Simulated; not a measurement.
# EuMnBi2: geometry relaxation (part 1 of 2)

EuMnBi2 (I4/mmm, 8 atoms in the cell), computed with DFT PBE+U, scalar-relativistic, plane waves, PAW, Ueff = 6 eV on Eu f, spin-polarised.

Figures and captions count atoms from 1; the log counts them from 0 in places.

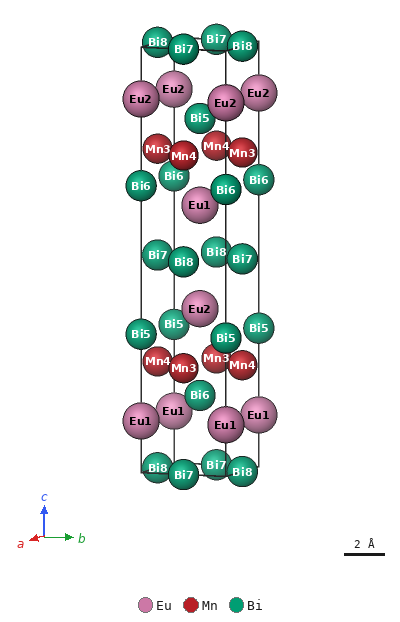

Figure 1. The structure as given in the input (spheres-only view of the cell 2 times as large as that of the calculation, set on its symmetry axes, seen slightly off an axis; atoms are numbered from 1 in the order of the input).

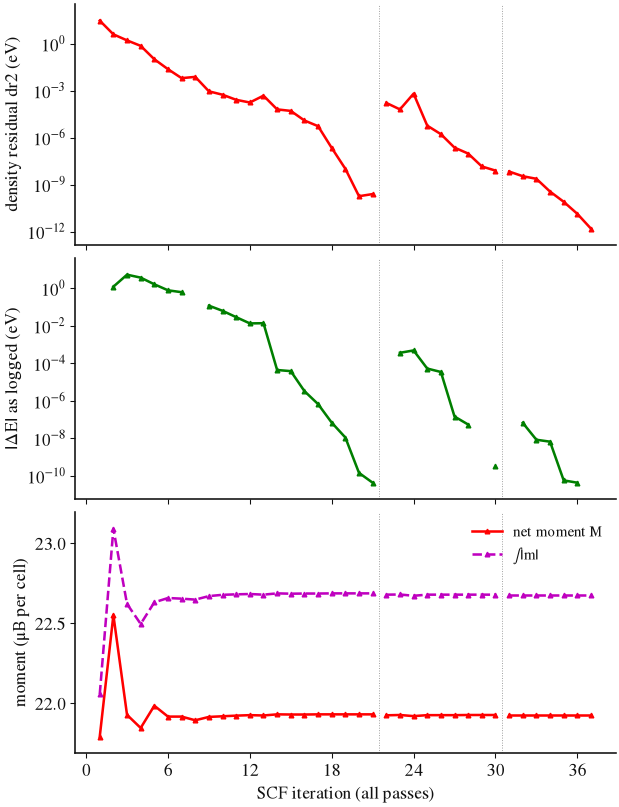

Figure 2. Convergence of the self-consistent field: density residual dr2, size of the energy change and magnetic moment against the SCF iteration. The dotted lines part the SCF passes of the relaxation: geometry steps, rejected trials and re-solves on a re-selected basis. The passes take 21, 9 and 7 iterations. The net moment goes from 21.8 to 21.9 μB per cell.

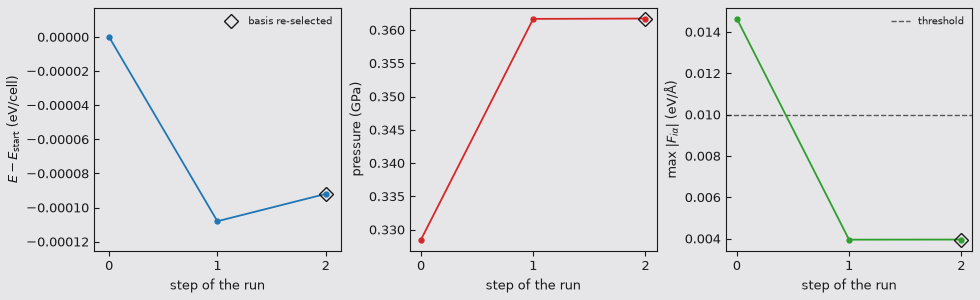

Figure 3. Progress of the relaxation, step by step (the first geometry is step 0 here and step 1 in the log). The largest moves relative to the cell, 0.005 Å, are those of Bi5 and Bi6. By element the largest moves are Bi 0.005 Å, Eu 0.002 Å. Mn stays in place. The space group stays I4/mmm (No. 139). The energy falls by 0.1 meV per cell of the calculation in 1 geometry step. The largest force component goes from 0.015 to 0.004 eV/Å. Pressure: 0.33 GPa at the start and 0.36 GPa at the end. A last SCF at the same geometry on a re-selected plane-wave basis shifts the energy by +0.0 meV per cell of the calculation. (Atoms are counted from 1 in the order of the input.)

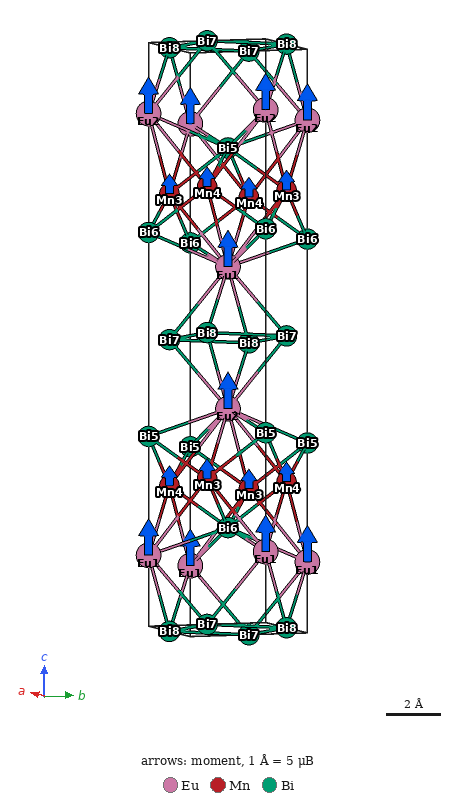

Figure 4. Magnetic moments of the sites as blue arrows (ball-and-stick view of the cell 2 times as large as that of the calculation, set on its symmetry axes, seen at an oblique angle; atoms are numbered from 1 in the order of the input); small moments hardly show. The run is collinear, so the axis drawn is arbitrary. Site moments: Eu1, Eu2 (6.97 μB); Mn3, Mn4 (3.80 μB); all 4 Bi atoms (−0.06 μB). They are counted near the atoms and needn't add up to the moment of the cell.

These pictures come from the run below.

The input
```yaml
crystal:
  lattice:
    - [-2.3066516425, 2.3066516425, 10.8591360332]
    - [2.3066516425, -2.3066516425, 10.8591360332]
    - [2.3066516425, 2.3066516425, -10.8591360332]
  atoms:
    - { symbol: Eu, position: [0.1216216624, 0.1216216624, 0.0], spin: 7.67 }
    - { symbol: Eu, position: [0.8783783376, 0.8783783376, 0.0], spin: 7.67 }
    - { symbol: Mn, position: [0.75, 0.25, 0.5], spin: 4.18 }
    - { symbol: Mn, position: [0.25, 0.75, 0.5], spin: 4.18 }
    - { symbol: Bi, position: [0.325483848, 0.325483848, 0.0] }
    - { symbol: Bi, position: [0.674516152, 0.674516152, 0.0] }
    - { symbol: Bi, position: [0.5, 0.0, 0.5] }
    - { symbol: Bi, position: [0.0, 0.5, 0.5] }
basis:
  ecutwfc: 420
  ecutrho_ratio: 4
kpoints:
  mp_grid: { grid: [6, 6, 6] }
hamiltonian:
  xc: pbe
  hubbard:
    sites:
      - { species: Eu, l: f, u_eff: 6.0, starting_ns: start.occupation_matrices }
    ns_hold: { iters: 6 }
scf:
  occupations: { method: gaussian, width: 0.05 }
  lower_state_search: "off"
output:
  forces: true
  stress: true
  eigenvalues: true
  populations: true
magnetization:
  spin_polarized: true
relax:
  f_tol: 0.01
  max_steps: 40
  cell: { stress_tol: 0.1, fix: [volume] }
```

Run as:
```bash
dft run input.yaml --threads 8 --pin off --max-ram 22528MiB --backend cpu --events-out ev --progress --plain --runs-dir out
```

Log
```
basis.fft_grid_basis auto: the FFT boxes are laid along the combinations [[1, 0, 1], [0, 1, 1], [0, 0, 1]] of the cell's own vectors, 4.613, 4.613 and 11.339 Å long. The dense box has 32×32×80 points. Along the cell's own vectors, as sized, it would have 80×80×80, 6.25 times as many. Of the 16 symmetry operations that the crystal satisfies within crystal.symmetry.tolerance (time reversal apart; of a slab, those that keep its plane) the dense box along the cell's own vectors carries 16, and the one as laid loses 12 of those. basis.fft_grid_basis: typed keeps the cell's own vectors: state it where this run's energies or levels are differenced outside the engine with another run's, or held beside a run that keeps those vectors.
Eu: projections on atomic orbitals take those of the free atom [Kr 4d10] 4f7 5s2 5p6 5d0 6s2, of charge +0.00 (hamiltonian.pseudopotentials.projection_atoms); the dataset's partial waves leave at most 1.0e-3 of an orbital's norm unspanned inside its sphere
Mn: projections on atomic orbitals take those of the free atom [Ne] 3s2 3p6 3d5 4s2, of charge +0.00 (hamiltonian.pseudopotentials.projection_atoms); the dataset's partial waves leave at most 9.0e-7 of an orbital's norm unspanned inside its sphere
Bi: projections on atomic orbitals take those of the free atom [Xe 4f14] 5d10 6s2 6p3, of charge +0.00 (hamiltonian.pseudopotentials.projection_atoms); the dataset's partial waves leave at most 4.7e-5 of an orbital's norm unspanned inside its sphere
hamiltonian.hubbard.sites[].starting_ns: atoms 0, 1 take their starting occupation matrices from start.occupation_matrices, whose run converged (SHA-256 )
Engine: dft, x86_64-unknown-linux-gnu
Pseudopotentials: kind: paw
Pseudopotential: Eu, paw, valence charge 17, recommended cutoff 420 eV (normal), Eu.paw
Pseudopotential: Mn, paw, valence charge 15, recommended cutoff 420 eV (normal), Mn.paw
Pseudopotential: Bi, paw, valence charge 15, recommended cutoff 420 eV (normal), Bi.paw
Functional definition: PBE
  parameter kappa = 0.804
  parameter beta = 0.06672455060314922
  exchange = pbe_x(kappa = kappa, mu = beta*pi^2/3)
  correlation = pbe_c(beta = beta)
Crystal: 8 atoms, lattice volume = 231.110 Å³
Basis set: ecut = 420 eV, 4509 PW (Γ), FFT grids on a1+a3, a2+a3, a3, exchange–correlation on 64×64×160 points (8 copies of the dense FFT grid, shifted against one another)
Bands: 89, of which v1, the nominal top of the filled ones, is band 62 counted from 1 (61 counted from 0)
Symmetry: 16 space group operations
Space group: I4/mmm (ITA 139), of the structure as read, at distance tolerance 6.1e-5 Å
Magnetic group: BNS 139.531 (UNI 1191), of the structure as read, at distance tolerance 6.1e-5 Å
k-points: 30 of 216
Non-local potential: Eu, projectors of the file, l = 0: 3, l = 1: 2, l = 2: 2, l = 3: 3
Non-local potential: Mn, projectors of the file, l = 0: 3, l = 1: 2, l = 2: 3, l = 3: 1
Non-local potential: Bi, projectors of the file, l = 0: 2, l = 1: 2, l = 2: 2, l = 3: 2
PAW form: soft (Blöchl's): semilocal exchange-correlation on the pseudo side does not see the compensation charge
PAW one-centre angular grid: Eu, 590 points (default); XC on 64 Gauss nodes
PAW one-centre angular grid: Mn, 590 points (default); XC on 64 Gauss nodes
PAW one-centre angular grid: Bi, 590 points (default); XC on 64 Gauss nodes
Initial density: superposition of atomic densities (chi_scale 0.1, normalization cell)
Starting moments: Σ|m| = 23.7 μB on 4 of 8 sites
Initial wavefunctions: pseudopotential atomic-orbital guess
Functional: x = pbe(κ = 0.804, μ = 0.2195149727645171), c = pbe(β = 0.06672455060314922)
SCF iter   1: F=—  HF=-74915.520592 eV  |F-HF|=—  |Δ(HF+E_count)|=         —  Δρ=1.80e-1 (↑1.80e-1 ↓1.45e-1)  dr2=3.06e1  dr2_m=5.32e1  M=21.791 μB ∫|m|=22.056 μB  β_m=0.30  ethr=3.10e-3  ⟨swp⟩=6.4  Hψ=19174  notcnv=0  defer=3
preconditioner: auto → Kerker (q_TF=auto, 2.459 Å⁻¹)  [metal: Δε(μ)=0.005 eV  Ē_g=16.035 eV  σ=0.050 eV  W_gap=0.05  n_scr=60 (ndim 8)  ℏωp=24.9 eV  f_vac=0.000  D(μ)=8.53/eV (n_scr^D=60)]
spin=Collinear: Kerker preconditioning applied to the charge; magnetization (m = ρ↑ − ρ↓) channel mixes plain (no charge-response kernel on spin).
SCF iter   2: F=—  HF=-74916.742183 eV  |F-HF|=—  |Δ(HF+E_count)|=    1.22e0  Δρ=1.23e-1 (↑1.23e-1 ↓9.58e-2)  dr2=4.07e0  dr2_m=2.48e1  M=22.551 μB ∫|m|=23.091 μB  β_m=1.00  ethr=3.10e-3  ⟨swp⟩=3.4  Hψ=12161  notcnv=0  defer=704
SCF iter   3: F=—  HF=-74911.416804 eV  |F-HF|=—  |Δ(HF+E_count)|=    5.33e0  Δρ=2.37e-2 (↑2.37e-2 ↓1.05e-2)  dr2=1.67e0  dr2_m=4.95e-1  M=21.928 μB ∫|m|=22.621 μB  β_m=0.30  ethr=3.10e-3  ⟨swp⟩=3.2  Hψ=11295  notcnv=0  defer=675
SCF iter   4: F=—  HF=-74915.131546 eV  |F-HF|=—  |Δ(HF+E_count)|=    3.71e0  Δρ=8.38e-3 (↑8.38e-3 ↓7.84e-3)  dr2=7.45e-1  dr2_m=8.46e-2  M=21.846 μB ∫|m|=22.496 μB  β_m=0.30  ethr=1.35e-3  ⟨swp⟩=3.6  Hψ=10897  notcnv=0  defer=685
SCF iter   5: F=—  HF=-74916.768611 eV  |F-HF|=—  |Δ(HF+E_count)|=    1.64e0  Δρ=5.23e-3 (↑3.85e-3 ↓5.23e-3)  dr2=1.04e-1  dr2_m=3.61e-2  M=21.985 μB ∫|m|=22.631 μB  β_m=1.00  ethr=6.01e-4  ⟨swp⟩=2.6  Hψ=9256  notcnv=0  defer=673
SCF iter   6: F=—  HF=-74917.552436 eV  |F-HF|=—  |Δ(HF+E_count)|=   7.84e-1  Δρ=2.50e-3 (↑2.50e-3 ↓1.38e-3)  dr2=2.41e-2  dr2_m=1.87e-3  M=21.917 μB ∫|m|=22.658 μB  β_m=0.30  ethr=8.42e-5  ⟨swp⟩=3.0  Hψ=9772  notcnv=0  defer=660
SCF iter   7: F=—  HF=-74918.173694 eV  |F-HF|=—  |Δ(HF+E_count)|=   6.21e-1  Δρ=8.79e-4 (↑8.47e-4 ↓8.79e-4)  dr2=6.42e-3  dr2_m=8.61e-4  M=21.917 μB ∫|m|=22.654 μB  β_m=1.00  ethr=1.94e-5  ⟨swp⟩=2.0  Hψ=9401  notcnv=0  defer=660
Mixer restart at iter 7: flushing history
SCF iter   8: F=—  HF=-74918.429885 eV  |F-HF|=—  |Δ(HF+E_count)|=         —  Δρ=1.41e-3 (↑1.41e-3 ↓6.31e-4)  dr2=7.75e-3  dr2_m=1.50e-3  M=21.894 μB ∫|m|=22.648 μB  β_m=0.30  ethr=5.18e-6  ⟨swp⟩=2.5  Hψ=9219  notcnv=0  defer=661
SCF iter   9: F=—  HF=-74918.549384 eV  |F-HF|=—  |Δ(HF+E_count)|=   1.19e-1  Δρ=6.56e-4 (↑5.45e-4 ↓6.56e-4)  dr2=9.24e-4  dr2_m=6.26e-4  M=21.915 μB ∫|m|=22.670 μB  β_m=1.00  ethr=5.18e-6  ⟨swp⟩=2.1  Hψ=8215  notcnv=0  defer=661
SCF iter  10: F=—  HF=-74918.612540 eV  |F-HF|=—  |Δ(HF+E_count)|=   6.32e-2  Δρ=3.22e-4 (↑2.13e-4 ↓3.22e-4)  dr2=5.59e-4  dr2_m=5.70e-5  M=21.919 μB ∫|m|=22.678 μB  β_m=1.00  ethr=7.46e-7  ⟨swp⟩=2.1  Hψ=8411  notcnv=0  defer=661
SCF iter  11: F=—  HF=-74918.641492 eV  |F-HF|=—  |Δ(HF+E_count)|=   2.90e-2  Δρ=1.98e-4 (↑1.41e-4 ↓1.98e-4)  dr2=2.64e-4  dr2_m=2.30e-5  M=21.923 μB ∫|m|=22.681 μB  β_m=0.30  ethr=4.51e-7  ⟨swp⟩=2.0  Hψ=7942  notcnv=0  defer=661
Mixer restart at iter 11: flushing history
spin-set hold released at iteration 11 (site moments contracting): the magnetisation degrees of freedom join the quasi-Newton model from the next iteration; the mixer history was flushed
SCF iter  12: F=—  HF=-74918.655039 eV  |F-HF|=—  |Δ(HF+E_count)|=   1.35e-2  Δρ=2.32e-4 (↑1.16e-4 ↓2.32e-4)  dr2=1.78e-4  dr2_m=3.78e-5  M=21.926 μB ∫|m|=22.683 μB  β_m=0.65  ethr=2.13e-7  ⟨swp⟩=2.0  Hψ=7781  notcnv=0  defer=661
SCF iter  13: F=—  HF=-74918.668888 eV  |F-HF|=—  |Δ(HF+E_count)|=   1.38e-2  Δρ=3.01e-4 (↑3.01e-4 ↓2.06e-4)  dr2=4.87e-4  dr2_m=6.93e-5  M=21.924 μB ∫|m|=22.679 μB  β_m=0.57  ethr=1.43e-7  ⟨swp⟩=3.0  Hψ=10468  notcnv=0  defer=661
SCF iter  14: F=—  HF=-74918.668844 eV  |F-HF|=—  |Δ(HF+E_count)|=   4.43e-5  Δρ=1.40e-4 (↑1.03e-4 ↓1.40e-4)  dr2=6.46e-5  dr2_m=2.18e-5  M=21.931 μB ∫|m|=22.687 μB  β_m=0.74  ethr=1.43e-7  ⟨swp⟩=2.0  Hψ=8544  notcnv=0  defer=661
SCF iter  15: F=—  HF=-74918.668882 eV  |F-HF|=—  |Δ(HF+E_count)|=   3.86e-5  Δρ=6.06e-5 (↑6.06e-5 ↓5.28e-5)  dr2=5.16e-5  dr2_m=4.02e-7  M=21.930 μB ∫|m|=22.685 μB  β_m=0.67  ethr=5.21e-8  ⟨swp⟩=2.0  Hψ=7173  notcnv=0  defer=661
SCF iter  16: F=—  HF=-74918.668879 eV  |F-HF|=—  |Δ(HF+E_count)|=   3.33e-6  Δρ=3.04e-5 (↑3.04e-5 ↓2.05e-5)  dr2=1.26e-5  dr2_m=4.25e-7  M=21.930 μB ∫|m|=22.686 μB  β_m=0.80  ethr=4.16e-8  ⟨swp⟩=1.5  Hψ=5258  notcnv=0  defer=661
SCF iter  17: F=—  HF=-74918.668880 eV  |F-HF|=—  |Δ(HF+E_count)|=   6.76e-7  Δρ=1.52e-5 (↑1.52e-5 ↓1.45e-5)  dr2=5.45e-6  dr2_m=1.34e-8  M=21.931 μB ∫|m|=22.686 μB  β_m=0.88  ethr=1.02e-8  ⟨swp⟩=1.4  Hψ=4789  notcnv=0  defer=661
SCF iter  18: F=—  HF=-74918.668879 eV  |F-HF|=—  |Δ(HF+E_count)|=   6.95e-8  Δρ=3.45e-6 (↑2.69e-6 ↓3.45e-6)  dr2=2.22e-7  dr2_m=1.35e-9  M=21.931 μB ∫|m|=22.687 μB  β_m=0.84  ethr=4.40e-9  ⟨swp⟩=2.0  Hψ=5500  notcnv=0  defer=661
iter 19 did not close the SCF: its close was put off until two iterations running show no level that it waits for move by more than its bar (scf_convergence_deferred on its scf_iter line)
SCF iter  19: F=-74918.668879 eV  HF=-74918.668879 eV  |F-HF|=9.01e-9  |Δ(HF+E_count)|=   1.12e-8  Δρ=8.09e-7 (↑8.09e-7 ↓7.46e-7)  dr2=1.02e-8  dr2_m=1.06e-10  M=21.931 μB ∫|m|=22.687 μB  β_m=0.92  ethr=8.06e-11  ⟨swp⟩=15.2  Hψ=29925  notcnv=0
iter 20 did not close the SCF: its close was put off until two iterations running show no level that it waits for move by more than its bar (scf_convergence_deferred on its scf_iter line)
SCF iter  20: F=-74918.668879 eV  HF=-74918.668879 eV  |F-HF|=0.00e0  |Δ(HF+E_count)|=  1.46e-10  Δρ=1.90e-7 (↑1.34e-7 ↓1.90e-7)  dr2=1.81e-10  dr2_m=2.54e-11  M=21.931 μB ∫|m|=22.687 μB  β_m=0.94  ethr=8.21e-12  ⟨swp⟩=2.0  Hψ=12988  notcnv=0
SCF iter  21: F=-74918.668879 eV  HF=-74918.668879 eV  |F-HF|=1.89e-10  |Δ(HF+E_count)|=  4.37e-11  Δρ=1.57e-7 (↑8.46e-8 ↓1.57e-7)  dr2=2.48e-10  dr2_m=8.00e-12  M=21.931 μB ∫|m|=22.687 μB  ethr=1.00e-12  ⟨swp⟩=1.0  Hψ=10314  notcnv=0
SCF 1 converged in 21 iterations: F = -74918.668879 eV  dr2 = 2.48e-10
  greatest PAW one-centre occupation: 1.003 electrons in one spin orbital (limit 2), on the Mn atom at site 3 (counted from 0), in its partial waves of l = 1
relax step   1: F+E_penalty+E_count = -74918.66887946 eV  Δ(F+E_penalty+E_count) = +0.000e0 eV  max|allowed force component| = 1.465e-2 eV/Å  Δτ_max = 0.0000 Å  P = +0.328 GPa  Ω = 231.110 Å³  fix = [volume]  reactions: volume +0.328 GPa  (21 SCF iters, dr2 threshold 1.00e-7 eV, accepted)
Initial density: handed on by an earlier stage of this run
Starting moments: Σ|m| = 23.7 μB on 4 of 8 sites; this step starts from the density that it was given
Initial wavefunctions: those handed on with the density
iter 1 solved again at ethr=1.44e-7 eV; its pass at ethr=3.10e-3 eV (dr2=1.78e-4 eV) is discarded
```

Run time: a run of the PBE+U fixed-volume relaxation behind this (8 atoms in its input) took 54 s (wall time) on 8 threads of Arm Neoverse V1, with a peak memory of 1.9 GiB. The host was shared, and the program was a development build.
